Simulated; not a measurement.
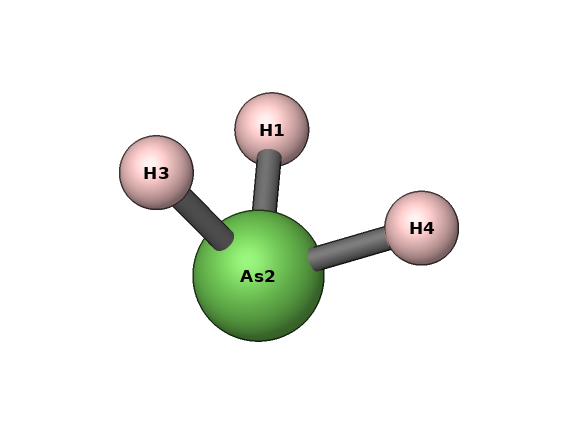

The questions are on Mulliken charges. The computed structure is the end point of a PBE0-D4/def2-TZVP optimisation. Properties computed with RKS PBE0-D4/def2-TZVP.

Give the Mulliken charges atom by atom.

```
atom  value (e)
  H1       0.07
 As2      −0.21
  H3       0.07
  H4       0.07
```

Mulliken values depend strongly on the basis set and can even reverse the polarity of a bond.

The PBE0-D4/def2-TZVP relaxation behind this (4 atoms in its input) needed 1.2 s of wall time on 8 threads of Arm Neoverse V2. The host was shared, so the time is rough. The program was a development build.
